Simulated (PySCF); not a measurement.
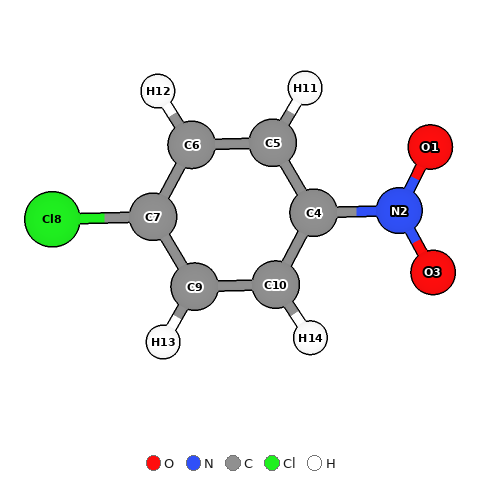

Geometry used (C₆H₄ClNO₂, SMILES O=[N+]([O-])c1ccc(Cl)cc1).

GIAO shifts, PBE0/pcSseg-1, PySCF, at a PBE0-D3(BJ)/def2-SVP geometry (no frequency check), against TMS for ¹H computed at the same level. Gas phase, fully decoupled, line heights follow the number of nuclei, widths are arbitrary (no quadrupolar broadening); values of one conformer, averaged over methyl-type rotors and exact or near symmetry; other conformers aren't averaged in.

Question: How many ¹H lines appear, and where?

Answer: 2 signals.


| δ (ppm) | nuclei | atoms |
| --- | --- | --- |
| 8.49 | 2 | H11, H14 |
| 7.55 | 2 | H12, H13 |

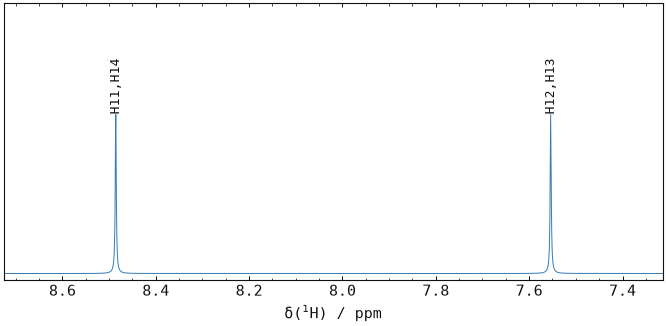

The PBE0/pcSseg-1 NMR shielding run behind this (14 atoms in its input) took 46 s of wall time on one thread (processor not recorded).
